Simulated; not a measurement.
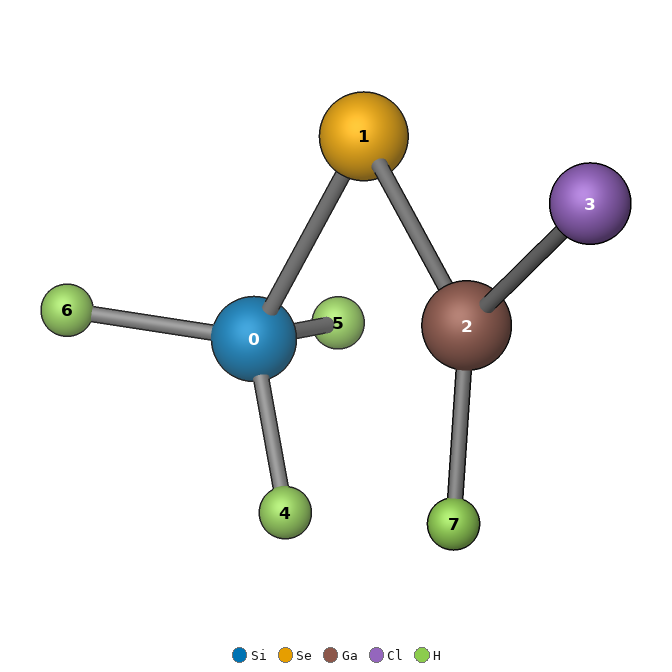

The picture shows the input geometry. Atoms are numbered from 0, in the order of the input.

The calculation was set up as follows.

```yaml
crystal:
  periodic: [false, false, false]
  atoms:
    - {symbol: Si, position_ang: [-1.466765, -0.293369, -0.524148]}
    - {symbol: Se, position_ang: [0.509958, 0.470236, -1.383635]}
    - {symbol: Ga, position_ang: [1.710236, 0.348391, 0.585455]}
    - {symbol: Cl, position_ang: [3.750556, 0.971309, 0.393901]}
    - {symbol: H, position_ang: [-1.305642, -0.591407, 0.921721]}
    - {symbol: H, position_ang: [-1.865561, -1.524585, -1.248323]}
    - {symbol: H, position_ang: [-2.508869, 0.745687, -0.708685]}
    - {symbol: H, position_ang: [1.176088, -0.126251, 1.963713]}
basis:
  gaussian: {orbitals: "6-31G*"}
hamiltonian: {xc: {name: BLYP}, dispersion: d4}
md: {timestep: 0.5 fs, n_steps: 30, ensemble: nvt_langevin, temperature: 1500, initial_velocities: maxwell_boltzmann, friction: 0.01, seed: 334}
```

Command:

```sh
dft run in.yaml --threads 2 --pin off --events-out ev --progress --plain --max-ram 32768MiB --backend cpu
```

What the program printed (its end):

```
mean field -138181.57808359 eV, -5078.0793317344 hartree, gradient 1.2e-5 eV, S^2 0.000000; 1 other end points of the search recorded, 0 dependent functions left out
the calculation of the forces begins
reference -138181.57846673 eV, -5078.0793458144 hartree; 50, 50 occupied and 66, 66 virtual orbitals, 1373 factors
md step    30: t =    15.00 fs  T =  1376.5 K  F+E_penalty+E_count = -138182.10082666 eV  E_kin = 1.423424 eV  (28 SCF iters, 3 dispersion substeps)
Total energy: -138182.10120979 eV, -5078.0985562676 hartree
Atom 0 at    -1.457814    -0.343618    -0.494421 Å, force     0.873876    -0.033106     2.894271 eV/Å
Atom 1 at     0.469655     0.501352    -1.409649 Å, force     0.126783     0.169279    -0.836130 eV/Å
Atom 2 at     1.682280     0.411450     0.576560 Å, force     0.768977    -0.422878     0.613561 eV/Å
Atom 3 at     3.915788     0.912716     0.401720 Å, force    -1.088323    -0.165726     0.150735 eV/Å
Atom 4 at    -1.138301    -0.494877     1.103893 Å, force    -0.294343     0.111301    -1.547333 eV/Å
Atom 5 at    -1.813090    -1.723499    -0.840883 Å, force    -0.285340    -0.274606    -0.590351 eV/Å
Atom 6 at    -2.475239     0.703541    -0.475852 Å, force    -0.675338     0.183026    -0.433255 eV/Å
Atom 7 at     0.920520    -0.287213     1.832407 Å, force     0.573708     0.432710    -0.251497 eV/Å
Dipole moment:    -0.632444    -0.147886     0.028101 e Å
```

Self-consistency was reached.

Run time: the calculation behind this (8 atoms in its input) took 86 s (wall time) on 2 threads of AMD EPYC 7R13. The host was shared with other jobs. The program was a development build.
